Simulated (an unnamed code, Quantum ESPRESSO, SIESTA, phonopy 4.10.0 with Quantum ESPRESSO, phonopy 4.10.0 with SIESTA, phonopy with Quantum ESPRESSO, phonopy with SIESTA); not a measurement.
# GeCl2 (P-3m1): what a setting does to phonons from forces

Which setting is enough for the force constants of GeCl2 (P-3m1)?

Program: Quantum ESPRESSO 7.5. Level of theory: DFT LDA, plane waves, GBRV ultrasoft pseudopotentials (first level). Results are calculated unless marked as measured.

**1. The starting structure**

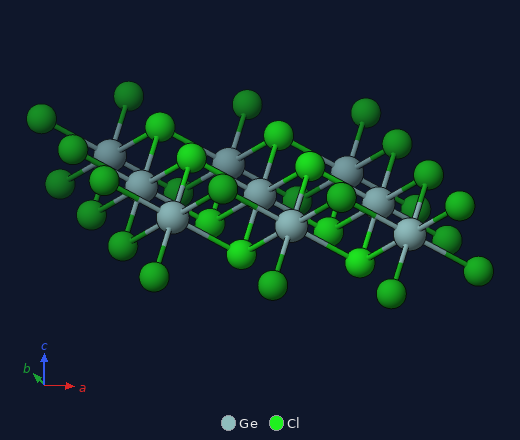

The cell as given, slightly off an axis (germanium teal, chlorine green). 2×2×1 cells are drawn. Some periodic images of atoms are drawn too.

The cell holds 3 atoms: 1 Ge and 2 Cl. Cell: a = 3.850 Å, b = 3.850 Å, c = 20.000 Å, α = 90.0°, β = 90.0°, γ = 120.0°. Vacuum lies along c.

**2. A probe with smearing**

A cheap run with smearing and empty bands tells whether the crystal has a gap, which sets the smearing width and the k meshes later on.

This step: DFT LDA, scalar-relativistic, plane waves, PAW; PAW set soft_1 (unnamed code).

input.yaml reads:

```yaml
crystal:
  lattice:
    - [3.85, 0.0, 0.0]
    - [-1.925, 3.3342, 0.0]
    - [0.0, 0.0, 20.0]
  atoms:
    - { symbol: Ge, position: [0.0, 0.0, 0.5] }
    - { symbol: Cl, position: [0.333333, 0.666667, 0.5675] }
    - { symbol: Cl, position: [0.666667, 0.333333, 0.4325] }
kpoints:
  mp_grid: { grid: [6, 6, 1] }
hamiltonian:
  xc: lda
  pseudopotentials: { kind: paw, paw: { folder: soft_1 }, xc_functional: pbe }
scf:
  occupations: { method: gaussian, width: 0.1 }
output:
  forces: true
  stress: true
  eigenvalues: true
```

Started as:

```
$ dft run input.yaml --threads 4 --pin off --max-ram 9216MiB --backend cpu --events-out ev --progress --plain --runs-dir out
```

Numbers of over 12 decimals in the logs are rounded to 6 here.

Output:

```text
Warning: the atoms were moved onto the symmetric positions of the space group found under crystal.symmetry.tolerance 1.0e-5 (fractional; no operation is sought that the atoms, as they stand in a round, miss by more than twice it, and no atom is moved by as much as it), and the run uses the moved positions. Before a round's move an operation carried an atom to 3.85e-6 Å from where it should land, the largest such dist [...]
Engine: dft, aarch64-unknown-linux-gnu
Pseudopotentials: kind: paw
Pseudopotential: Ge, paw, valence charge 14, recommended cutoff 420 eV (normal), soft_1/Ge.paw
Pseudopotential: Cl, paw, valence charge 7, recommended cutoff 420 eV (normal), soft_1/Cl.paw
Functional definition: SPW92
  exchange = slater_x
  correlation = pw_c
Crystal: 3 atoms, lattice volume = 256.733 Å³
Basis set: ecut = 420 eV, 5047 PW (Γ)
[...]
E_core_change = 2.289310  (= ΣΔE_core)
  E_smearing   = -0.000000  (= −TS)
  E_closure    = -0.000000  (closes the sum)
  Σ components = -6305.918816   (vs F -6305.918816, Δ=0.00e0)
--- Forces (eV/Å), atoms counted from 1 ---
  atom   1  Ge     0.00000000    -0.00000000     0.00000000
  atom   2  Cl     0.00000000     0.00000000     0.43641688
  atom   3  Cl     0.00000000    -0.00000000    -0.43641688
  max |Σ_I F_I| component: 3.70e-17 eV/Å
--- Stress (GPa, compression-positive) ---
        0.393608       0.000000       0.000000
        0.000000       0.393608      -0.000000
        0.000000      -0.000000       0.736075
  P = ⅓ Tr σ = 0.5078 GPa (5.078 kbar)
--- Band table (eV; the first three rows and the last of 7) ---
  k-point 0: bands = [... 10 lower, -6.0761, -6.0761, -5.7728, -4.7050, -1.6399, 0.0060, 0.0060, 2.4404]
  k-point 1: bands = [... 10 lower, -6.4353, -5.8603, -5.7396, -4.1138, -0.9460, 0.0881, 0.3871, 2.8283]
  k-point 2: bands = [... 10 lower, -6.7746, -5.8806, -5.7885, -4.1502, -0.4686, 1.0129, 1.3069, 3.1987]
  k-point 6: bands = [... 10 lower, -7.5282, -5.8799, -5.8799, -3.6599, 1.1813, 1.1813, 1.2948, 4.2002]
[key lines of the parts left out:]
SCF converged after 7 iterations
Free energy (F): -6305.918816 eV
Fermi energy:    -2.648154 eV
```

Wall time 0.8 s (4 threads of Arm Neoverse V1, shared host); peak memory 0.41 GiB.

Numbers from this step:

```yaml
gap_on_the_k_mesh: 2.020 eV
area_per_atom: 4.279 Å²
```

A gap of 2.0 eV opens on this mesh, so the crystal is taken as an insulator.

**3. Relaxing the cell, Quantum ESPRESSO LDA**

A level has its own equilibrium cell, which is sought here; levels that aren't relaxed below take the first one's cell. Plane waves with GBRV ultrasoft potentials: the basis doesn't move with the atoms and converges with the cutoff.

This step: DFT LDA, plane waves, GBRV ultrasoft pseudopotentials (Quantum ESPRESSO 7.5).

relax.py reads:

```python
import os
import numpy as np
from ase.io import read, write
from ase.calculators.espresso import Espresso, EspressoProfile
from ase.constraints import FixSymmetry
from ase.optimize import BFGS
from ase.filters import FrechetCellFilter

def calculator(label):
    return Espresso(profile=EspressoProfile(command='mpirun -n 4 pw.x -nk 4', pseudo_dir=os.path.abspath('pseudo')), directory=label,
                    pseudopotentials={'Ge': 'Ge.upf', 'Cl': 'Cl.upf'}, kpts=(9, 9, 1),
                    input_data=dict(ecutwfc=61.0, ecutrho=366.0, occupations='smearing', smearing='gaussian', degauss=0.002, conv_thr=1e-10,
                                    mixing_beta=0.7, electron_maxstep=200, tprnfor=True, tstress=True, disk_io='none'))

atoms = read('POSCAR')
atoms.set_constraint(FixSymmetry(atoms, symprec=1e-3))
atoms.calc = calculator('relax')
opt = BFGS(FrechetCellFilter(atoms, mask=[1, 1, 0, 0, 0, 1]), trajectory='relax.traj')
if not opt.run(fmax=0.002, steps=80):
    raise RuntimeError('relaxation not converged')
print('cell', atoms.cell.cellpar().round(4), 'volume per atom', round(atoms.get_volume() / len(atoms), 4))
```

POSCAR reads:

```
Ge Cl
 1.0000000000000000
     3.8500000000000001    0.0000000000000000    0.0000000000000000
    -1.9250000000000000    3.3342000000000001    0.0000000000000000
     0.0000000000000000    0.0000000000000000   20.0000000000000000
 Ge  Cl 
   1   2
Direct
  0.0000000000000000  0.0000000000000000  0.5000000000000000
  0.3333330000000000  0.6666670000000000  0.5675000000000000
  0.6666670000000000  0.3333330000000000  0.4325000000000001
```

Started as:

```
$ python relax.py
```

Output:

```text
[banners, grids, parts of the stress and lines that vanish by symmetry left out]
[clock times left out]
Step          Energy          fmax
BFGS:    0    -3807.054594        0.439824
BFGS:    1    -3807.060930        0.393146
BFGS:    2    -3807.082792        0.133248
BFGS:    3    -3807.083679        0.149535
[...]
BFGS:    8    -3807.097698        0.002584
BFGS:    9    -3807.097711        0.000304
cell [  3.7879   3.7879  20.      90.      90.     120.    ] volume per atom 82.84
```

Relaxation path:

| step | energy less that of the first step (eV) | largest force (eV/Å) | volume (Å³) |
| --- | --- | --- | --- |
| 1 | 0.0000 | 0.4398 | 256.73 |
| 2 | -0.0063 | 0.3931 | 257.24 |
| 3 | -0.0282 | 0.0851 | 260.39 |
| 4 | -0.0291 | 0.0620 | 260.31 |
| 5 | -0.0331 | 0.0192 | 258.67 |
| 6 | -0.0374 | 0.0711 | 255.50 |
| 7 | -0.0416 | 0.0746 | 250.84 |
| 8 | -0.0430 | 0.0283 | 248.56 |
| 9 | -0.0431 | 0.0026 | 248.42 |
| 10 | -0.0431 | 0.0001 | 248.52 |

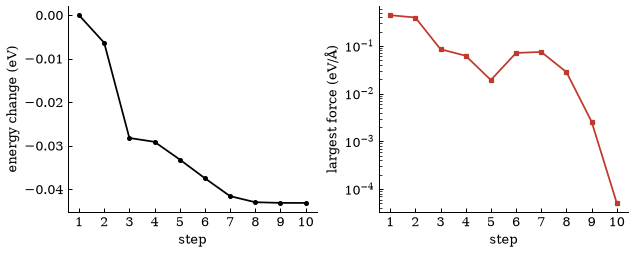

Energy and largest force along the relaxation.

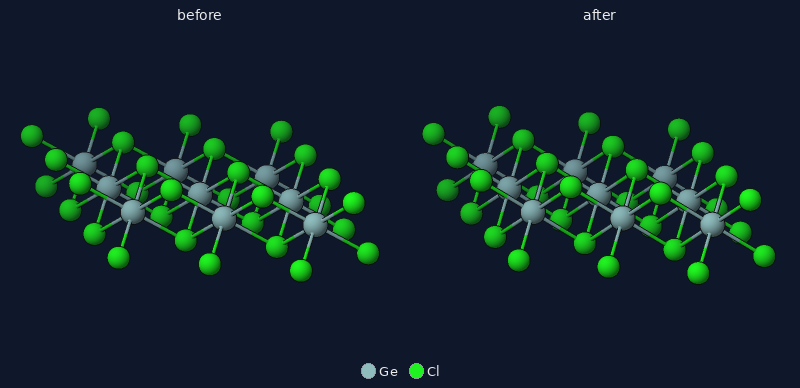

Before and after, at one scale.

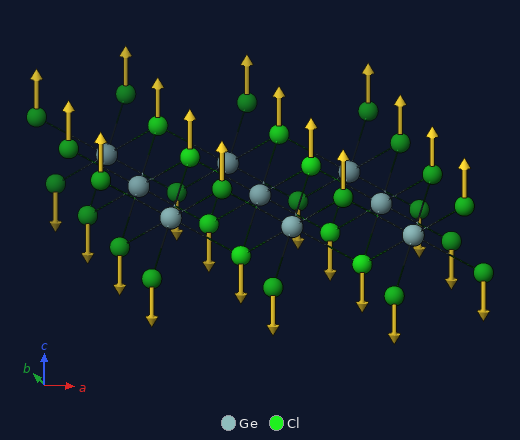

Displacements in the relaxation, exaggerated, measured against the changing cell; the longest in the cell stands for 0.12 Å. 2×2×1 cells are drawn. Some periodic images of atoms are drawn too.

| cell as run | before | after | change |
| --- | --- | --- | --- |
| a (Å) | 3.850 | 3.788 | -1.6 % |
| b (Å) | 3.850 | 3.788 | -1.6 % |

The atoms that moved most (Å, along periodic axes as changes of fractional coordinates times the final cell, across vacuum about the mean position):

| atom | dx | dy | dz | length |
| --- | --- | --- | --- | --- |
| Cl2 | 0.000 | 0.000 | 0.120 | 0.120 |
| Cl3 | 0.000 | 0.000 | -0.120 | 0.120 |

Final coordinates:

```
CELL_PARAMETERS angstrom
3.78792 0.00000 0.00000
-1.89396 3.28043 0.00000
0.00000 0.00000 20.00000
ATOMIC_POSITIONS crystal
Ge 0.00000 0.00000 0.50000
Cl 0.33333 0.66667 0.57348
Cl 0.66667 0.33333 0.42652
```

Numbers from this step:

| Quantity | Value |
| --- | --- |
| area per atom | 4.142 Å² |

The cutoff is raised for this step, since the stress converges more slowly than the forces and a low one would shrink the cell.

**4. Displaced cells, Quantum ESPRESSO LDA (own cell)**

At the zone centre all cells move alike, so single atoms of the unit cell are moved, by 0.02 Å along the few directions that symmetry leaves unlike. A plane-wave run of another program serves as the yardstick of the series.

forces.py reads:

```python
import os
import numpy as np
from ase.io import read, write
from ase.calculators.espresso import Espresso, EspressoProfile
from glob import glob

def calculator(label):
    return Espresso(profile=EspressoProfile(command='mpirun -n 4 pw.x -nk 4', pseudo_dir=os.path.abspath('pseudo')), directory=label,
                    pseudopotentials={'Ge': 'Ge.upf', 'Cl': 'Cl.upf'}, kpts=(9, 9, 1),
                    input_data=dict(ecutwfc=45.0, ecutrho=270.0, occupations='smearing', smearing='gaussian', degauss=0.002, conv_thr=1e-10,
                                    mixing_beta=0.7, electron_maxstep=200, tprnfor=True, tstress=False, disk_io='none'))

forces = []
for name in sorted(glob('POSCAR-*')):
    atoms = read(name, format='vasp')
    atoms.calc = calculator(name.replace('POSCAR', 'disp'))
    forces.append(atoms.get_forces())
    print(name, 'energy', round(atoms.get_potential_energy(), 6), 'eV  largest force', round(float(abs(forces[-1]).max()), 5), 'eV/A', flush=True)
np.save('forces.npy', np.array(forces))
```

POSCAR reads:

```
Ge Cl
 1.0000000000000000
     3.7879152054379399    0.0000000000000000    0.0000000000000000
    -1.8939576027189700    3.2804307952906067    0.0000000000000000
     0.0000000000000000    0.0000000000000000   20.0000000000000000
 Ge  Cl 
   1   2
Direct
  0.0000000000000000  0.0000000000000000  0.5000000000000000
  0.3333333333333334  0.6666666666666667  0.5734795000000000
  0.6666666666666666  0.3333333333333334  0.4265205000000000
```

displace.py reads:

```python
import phonopy
from phonopy.interface.calculator import read_crystal_structure, write_supercells_with_displacements

cell, info = read_crystal_structure('POSCAR', interface_mode='vasp')
ph = phonopy.Phonopy(cell, supercell_matrix=[1, 1, 1], primitive_matrix='P')
ph.generate_displacements(distance=0.02, is_diagonal=False)
write_supercells_with_displacements('vasp', ph.supercell, ph.supercells_with_displacements)
ph.save('phonopy_disp.yaml')
print(len(ph.supercells_with_displacements), 'displaced supercells of', len(ph.supercell), 'atoms')
```

Started as:

```
$ python displace.py
$ python forces.py
```

Output:

```text
POSCAR-001 energy -3807.090937 eV  largest force 0.01446 eV/A
POSCAR-002 energy -3807.089222 eV  largest force 0.1871 eV/A
POSCAR-003 energy -3807.090673 eV  largest force 0.03903 eV/A
POSCAR-004 energy -3807.090061 eV  largest force 0.09965 eV/A
POSCAR-005 energy -3807.090077 eV  largest force 0.1005 eV/A
```

Hardware: 4 MPI ranks.

The largest force components lie between 0.014 and 0.19 eV/Å. The forces are taken at 45 Ry, well under the cutoff of the relaxation, so they carry a larger basis error.

**5. From forces to phonons, Quantum ESPRESSO LDA (own cell)**

Forces over shifts give the constants, symmetry fills in the rest, and the drift of the forces is removed so that the acoustic modes vanish at Γ.

phonons.py reads:

```python
import numpy as np
import phonopy

ph = phonopy.load('phonopy_disp.yaml', produce_fc=False, is_nac=False)
f = np.load('forces.npy')
ph.forces = f - f.mean(axis=1, keepdims=True)
ph.produce_force_constants()
ph.symmetrize_force_constants()
ph.run_qpoints([[0, 0, 0]])
print('THz', np.round(ph.qpoints.frequencies[0], 3))
ph.set_irreps([0, 0, 0], degeneracy_tolerance=0.05)
ph.show_irreps()
```

Started as:

```
$ python phonons.py
```

Output:

```text
THz [-0.     0.     0.     2.22   2.22   4.94   4.94   6.054  7.986]

-------------------------------
  Irreducible representations
-------------------------------
q-point: [0. 0. 0.]
Point group: -3m
Point group at q-point: -3m

Original rotation matrices:

     1         2         3         4         5         6
 --------  --------  --------  --------  --------  --------
  1  0  0  -1  0  0   0 -1  0   0  1  0  -1  1  0   1 -1  0
  0  1  0   0 -1  0   1 -1  0  -1  1  0  -1  0  0   1  0  0
  0  0  1   0  0 -1   0  0  1   0  0 -1   0  0  1   0  0 -1

     7         8         9        10        11        12
 --------  --------  --------  --------  --------  --------
  0  1  0   0 -1  0   1 -1  0  -1  1  0  -1  0  0   1  0  0
  1  0  0  -1  0  0   0 -1  0   0  1  0  -1  1  0   1 -1  0
  0  0 -1   0  0  1   0  0 -1   0  0  1   0  0 -1   0  0  1

Transformation matrix:

 1.000 -0.000  0.000
 0.000  1.000  0.000
 0.000  0.000  1.000

Rotation matrices after transformation matrix:

     E         i        C3        S6        C3        S6
 --------  --------  --------  --------  --------  --------
  1  0  0  -1  0  0   0 -1  0   0  1  0  -1  1  0   1 -1  0
  0  1  0   0 -1  0   1 -1  0  -1  1  0  -1  0  0   1  0  0
  0  0  1   0  0 -1   0  0  1   0  0 -1   0  0  1   0  0 -1

    C2'       sgd       C2'       sgd       C2'       sgd
 --------  --------  --------  --------  --------  --------
  0  1  0   0 -1  0   1 -1  0  -1  1  0  -1  0  0   1  0  0
  1  0  0  -1  0  0   0 -1  0   0  1  0  -1  1  0   1 -1  0
  0  0 -1   0  0  1   0  0 -1   0  0  1   0  0 -1   0  0  1

Character table:

  1 (  -0.000): Not found. Try adjusting tolerance value in IRREPS.
    ( 3,   0.0) ( 3, 180.0) ( 0,   0.0) ( 0,   0.0) ( 0,   0.0) ( 0,   0.0)
    ( 1, 180.0) ( 1,   0.0) ( 1, 180.0) ( 1,   0.0) ( 1, 180.0) ( 1,   0.0)

  4 (   2.220): Eu
    ( 2,   0.0) ( 2, 180.0) ( 1, 180.0) ( 1,   0.0) ( 1, 180.0) ( 1,   0.0)
    ( 0,   0.0) ( 0,   0.0) ( 0,   0.0) ( 0,   0.0) ( 0,   0.0) ( 0,   0.0)

  6 (   4.940): Eg
    ( 2,   0.0) ( 2,   0.0) ( 1, 180.0) ( 1, 180.0) ( 1, 180.0) ( 1, 180.0)
    ( 0,   0.0) ( 0,   0.0) ( 0,   0.0) ( 0,   0.0) ( 0,   0.0) ( 0,   0.0)

  8 (   6.054): A1g
    ( 1,   0.0) ( 1,   0.0) ( 1,   0.0) ( 1,   0.0) ( 1,   0.0) ( 1,   0.0)
    ( 1,   0.0) ( 1,   0.0) ( 1,   0.0) ( 1,   0.0) ( 1,   0.0) ( 1,   0.0)

  9 (   7.986): A2u
    ( 1,   0.0) ( 1, 180.0) ( 1,   0.0) ( 1, 180.0) ( 1,   0.0) ( 1, 180.0)
    ( 1, 180.0) ( 1,   0.0) ( 1, 180.0) ( 1,   0.0) ( 1, 180.0) ( 1,   0.0)
```

Numbers from this step:

```yaml
highest_optical_zone_centre_mode_no_lo_to_term: 266.4 cm⁻¹
lowest_optical_zone_centre_mode: 74.05 cm⁻¹
```

No LO-TO term; unit eigenvectors of the mass-weighted matrix. Modes at Γ, with each element's share of the kinetic energy:

| mode | frequency (cm⁻¹) | Ge % | Cl % |
| --- | --- | --- | --- |
| 1 | 0.0 | 51 | 49 |
| 2 | 0.0 | 51 | 49 |
| 3 | 0.0 | 51 | 49 |
| 4 | 74.0 | 49 | 51 |
| 5 | 74.0 | 49 | 51 |
| 6 | 164.8 | 0 | 100 |
| 7 | 164.8 | 0 | 100 |
| 8 | 201.9 | 0 | 100 |
| 9 | 266.4 | 49 | 51 |

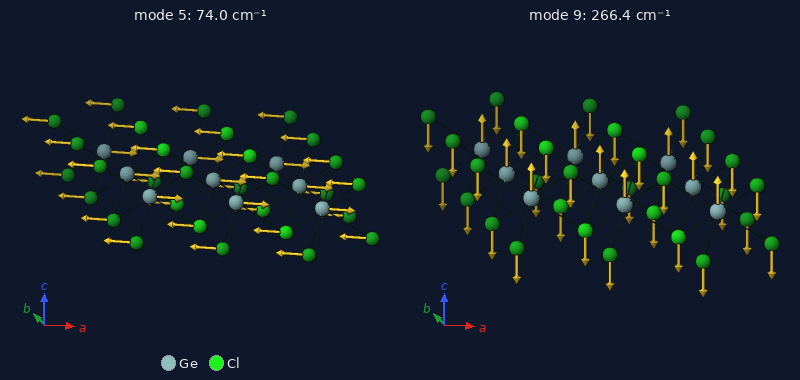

Displacement patterns of modes 5 and 9 at Γ; arrows are exaggerated. 2×2×1 cells are drawn. Some periodic images of atoms are drawn too.

The lowest optical mode at Γ lies at 74 cm⁻¹.

**6. Forces on displaced atoms, smearing 0.1 eV**

With a gap this wide the smearing should not matter, which the series tests. Strictly confined atomic orbitals (SZ) keep the basis small; forces then carry an error of the basis and a ripple from the real-space grid.

This step: DFT LDA, numerical atomic orbitals (SZ), PseudoDojo norm-conserving pseudopotentials converted to PSML (SIESTA 5.4.2).

forces.py reads:

```python
import os
import numpy as np
from ase.io import read, write
from ase.units import Rydberg
from ase.calculators.siesta import Siesta
from ase.calculators.siesta.parameters import Species
from glob import glob

def calculator(label):
    return Siesta(label='siesta', directory=label, command='mpirun -n 4 siesta < PREFIX.fdf > PREFIX.out', xc='PW92', basis_set='SZ',
                  energy_shift=0.002 * Rydberg, mesh_cutoff=800 * Rydberg, spin='non-polarized', pseudo_path=os.path.abspath('pseudo'), symlink_pseudos=True,
                  species=[Species(symbol=e, basis_set='SZ', pseudopotential=e + '.psml') for e in ['Ge', 'Cl']],
                  fdf_arguments={'kgrid.MonkhorstPack': ['9 0 0 0.0', '0 9 0 0.0', '0 0 1 0.0'], 'SCF.DM.Tolerance': 1e-6, 'MaxSCFIterations': 200, 'SCF.MustConverge': True,
                                 'ElectronicTemperature': '0.1 eV', 'SCF.Mixer.Weight': 0.2, 'SCF.Mixer.History': 8, 'Diag.ParallelOverK': True,
                                 'Grid.CellSampling': ['0.5 0.5 0.0', '0.5 0.0 0.5', '0.0 0.5 0.5']})

forces = []
for name in sorted(glob('POSCAR-*')):
    atoms = read(name, format='vasp')
    atoms.calc = calculator(name.replace('POSCAR', 'disp'))
    forces.append(atoms.get_forces())
    print(name, 'energy', round(atoms.get_potential_energy(), 6), 'eV  largest force', round(float(abs(forces[-1]).max()), 5), 'eV/A', flush=True)
np.save('forces.npy', np.array(forces))
```

POSCAR is that of step 4.

displace.py is that of step 4.

Started as:

```
$ python displace.py
$ python forces.py
```

Output:

```text
POSCAR-001 energy -3320.438857 eV  largest force 1.17177 eV/A
POSCAR-002 energy -3320.437246 eV  largest force 1.299 eV/A
POSCAR-003 energy -3320.438941 eV  largest force 1.17278 eV/A
POSCAR-004 energy -3320.461831 eV  largest force 1.15917 eV/A
POSCAR-005 energy -3320.414998 eV  largest force 1.31079 eV/A
```

The largest force components lie between 1.2 and 1.3 eV/Å.

**7. Force constants by phonopy, smearing 0.1 eV**

phonons.py is that of step 5.

Started as:

```
$ python phonons.py
```

Output:

```text
THz [-0.    -0.     0.     5.696  5.696  6.593  6.593  7.212  9.342]

-------------------------------
  Irreducible representations
-------------------------------
q-point: [0. 0. 0.]
Point group: -3m
Point group at q-point: -3m

Original rotation matrices:

     1         2         3         4         5         6
 --------  --------  --------  --------  --------  --------
  1  0  0  -1  0  0   0 -1  0   0  1  0  -1  1  0   1 -1  0
  0  1  0   0 -1  0   1 -1  0  -1  1  0  -1  0  0   1  0  0
  0  0  1   0  0 -1   0  0  1   0  0 -1   0  0  1   0  0 -1

     7         8         9        10        11        12
 --------  --------  --------  --------  --------  --------
[...]
Transformation matrix:

 1.000 -0.000  0.000
 0.000  1.000  0.000
 0.000  0.000  1.000

Rotation matrices after transformation matrix:

     E         i        C3        S6        C3        S6
 --------  --------  --------  --------  --------  --------
[...]
C2'       sgd       C2'       sgd       C2'       sgd
 --------  --------  --------  --------  --------  --------
[...]
1  0  0  -1  0  0   0 -1  0   0  1  0  -1  1  0   1 -1  0
  0  0 -1   0  0  1   0  0 -1   0  0  1   0  0 -1   0  0  1

Character table:

  1 (  -0.000): Not found. Try adjusting tolerance value in IRREPS.
    ( 3,   0.0) ( 3, 180.0) ( 0,   0.0) ( 0,   0.0) ( 0,   0.0) ( 0,   0.0)
    ( 1, 180.0) ( 1,   0.0) ( 1, 180.0) ( 1,   0.0) ( 1, 180.0) ( 1,   0.0)

  4 (   5.696): Eu
    ( 2,   0.0) ( 2, 180.0) ( 1, 180.0) ( 1,   0.0) ( 1, 180.0) ( 1,   0.0)
[...]
6 (   6.593): Eg
[...]
8 (   7.212): A1g
[...]
9 (   9.342): A2u
    ( 1,   0.0) ( 1, 180.0) ( 1,   0.0) ( 1, 180.0) ( 1,   0.0) ( 1, 180.0)
    ( 1, 180.0) ( 1,   0.0) ( 1, 180.0) ( 1,   0.0) ( 1, 180.0) ( 1,   0.0)
```

The highest optical mode goes from 266 cm⁻¹ in the first run to 312 cm⁻¹ in the same cell.

**8. Side by side: Quantum ESPRESSO LDA GBRV ultrasoft 45 (own cell) and SIESTA LDA SZ, width 0.1 eV**

Modes are matched by rank at each shared wavevector, so modes of unlike symmetry can be paired where their order differs.

Worked out from the results:

```
root-mean-square difference : 77.99 cm⁻¹
largest difference          : 115.9 cm⁻¹
```

Mode numbers are those of the first run; the acoustic modes at Γ are left out. Frequencies side by side, by row:

| q (reciprocal lattice) | mode | Quantum ESPRESSO LDA GBRV ultrasoft 45 (own cell) (cm⁻¹) | SIESTA LDA SZ, width 0.1 eV (cm⁻¹) |
| --- | --- | --- | --- |
| 0 0 0 | 4 | 74.05 | 190 |
| 0 0 0 | 5 | 74.05 | 190 |
| 0 0 0 | 6 | 164.8 | 219.9 |
| 0 0 0 | 7 | 164.8 | 219.9 |
| 0 0 0 | 8 | 201.9 | 240.6 |
| 0 0 0 | 9 | 266.4 | 311.6 |

The largest difference on the solved modes is 115.9 cm⁻¹, 44 % of the first level's highest frequency, between 74 and 190 cm⁻¹ as paired by rank.

**9. Forces on displaced atoms, smearing 0.02 eV**

forces.py, as its differences from that of step 6:

```diff
@@ -13,3 +13,3 @@
                   fdf_arguments={'kgrid.MonkhorstPack': ['9 0 0 0.0', '0 9 0 0.0', '0 0 1 0.0'], 'SCF.DM.Tolerance': 1e-6, 'MaxSCFIterations': 200, 'SCF.MustConverge': True,
-                                 'ElectronicTemperature': '0.1 eV', 'SCF.Mixer.Weight': 0.2, 'SCF.Mixer.History': 8, 'Diag.ParallelOverK': True,
+                                 'ElectronicTemperature': '0.02 eV', 'SCF.Mixer.Weight': 0.2, 'SCF.Mixer.History': 8, 'Diag.ParallelOverK': True,
                                  'Grid.CellSampling': ['0.5 0.5 0.0', '0.5 0.0 0.5', '0.0 0.5 0.5']})
```

POSCAR is that of step 6.

displace.py is that of step 6.

Started as:

```
$ python displace.py
$ python forces.py
```

Output:

```text
POSCAR-001 energy -3320.438859 eV  largest force 1.17177 eV/A
POSCAR-002 energy -3320.437248 eV  largest force 1.29901 eV/A
POSCAR-003 energy -3320.438942 eV  largest force 1.17278 eV/A
POSCAR-004 energy -3320.461832 eV  largest force 1.15917 eV/A
POSCAR-005 energy -3320.414999 eV  largest force 1.31079 eV/A
```

Hardware: 4 MPI ranks.

The largest force components lie between 1.2 and 1.3 eV/Å.

[end of part 1 of 2]

[Host names and launcher messages were left out of these logs when they were recorded.]

[Logs are printed without paths, hosts, clocks, repeated set-up lines and the standing remarks that a program may print on its own settings, such as how far it seeks lower states.]

[Hosts, paths, dates, database ids (printed as entryN), source tags and the programs' standing remarks are cut or masked in the printed files.]
